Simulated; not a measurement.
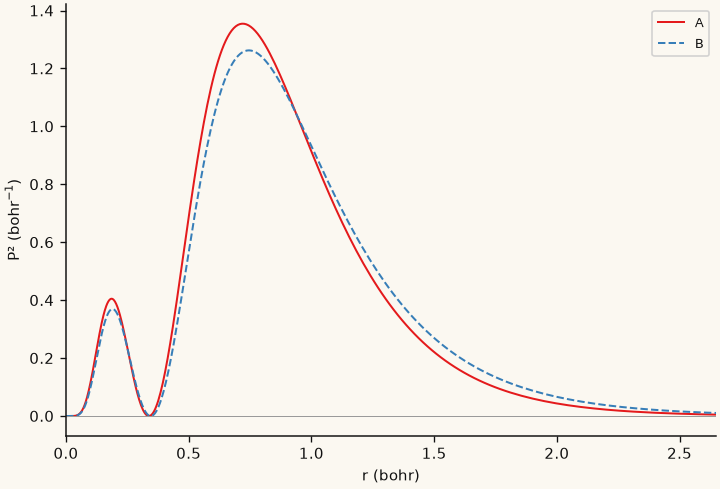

Two nuclei with the same 102 electrons, [Rn] 5f14 7s2, were computed: Db³⁺; Z = 103.75 with 102 electrons. Level of theory: scalar-relativistic Kohn-Sham, r2SCAN, spin-polarised, spherical densities, finite nucleus. Computed with the in-house radial solver.

The plot shows P² of the 5f up orbital in both runs (large components where relativistic).

> Assign A and B.

A is Db³⁺ (⟨r⟩ = 0.890 bohr, eigenvalue −55.6 eV); B is Z = 103.75 with 102 electrons (⟨r⟩ = 0.946 bohr, eigenvalue −32.5 eV). The larger nuclear charge pulls the orbital in.

Timing: of two timed runs behind this, the shorter took 0.24 s of wall time and the longer 0.25 s, on one thread (processor not recorded).
